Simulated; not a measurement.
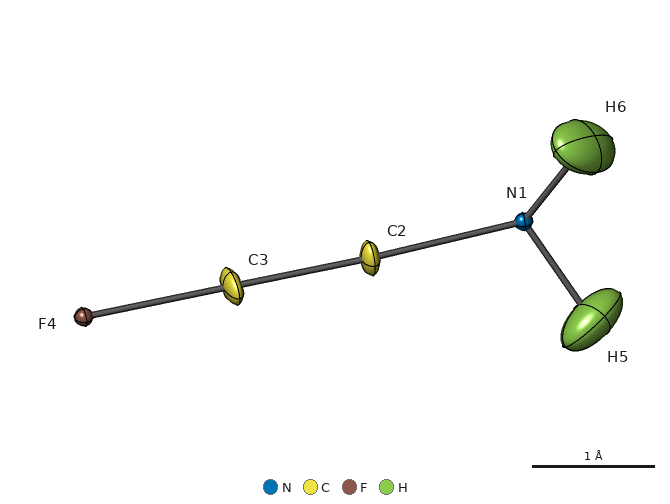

Displacement ellipsoids at the 50 % level, enlarged 1.5 times, from the internal vibrations of the free molecule (harmonic, no overall translation or rotation; no half-axis is drawn under 0.075 Å). Vibrations computed with RKS PBE0-D4/def2-TZVP. Temperature: 200 K.

List U_eq and the three principal root-mean-square amplitudes for each kind of atom.

```
  atom  U_eq (Å²)   rms amplitudes (Å)
    N1     0.0010  0.031, 0.031, 0.035
    C2     0.0027  0.025, 0.058, 0.065
    C3     0.0041  0.024, 0.058, 0.091
    F4     0.0010  0.025, 0.031, 0.039
H5, H6     0.0125  0.072, 0.108, 0.144
```

The PBE0-D4/def2-TZVP vibrational analysis behind this (6 atoms in its input) needed 45 s of wall time on 2 threads of Intel Xeon 6975P-C. The host was shared with other jobs. The program was a development build.
